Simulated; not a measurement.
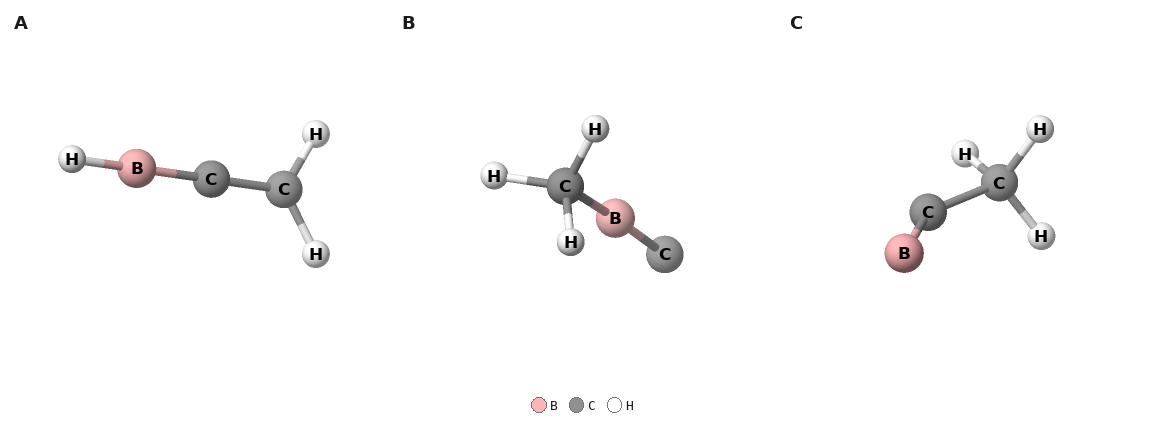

3 stationary structures of one formula. Geometries: PBE0-D4/def2-TZVP. Electronic energies: PBE-D4/def2-TZVPP, without zero-point energy. No frequency run is at hand to confirm each as a minimum.

> Which is lowest in energy, and by how much?

A is lowest; C lies 3.526 eV above it, B lies 3.648 eV above it.

Timing: 3 timed runs behind this (PBE-D4/def2-TZVPP; inputs of 6 atoms) took 0.5 to 1.9 s of wall time each, on 2 threads of Intel Xeon Gold 6455B. The hosts were shared, and the program was a development build.
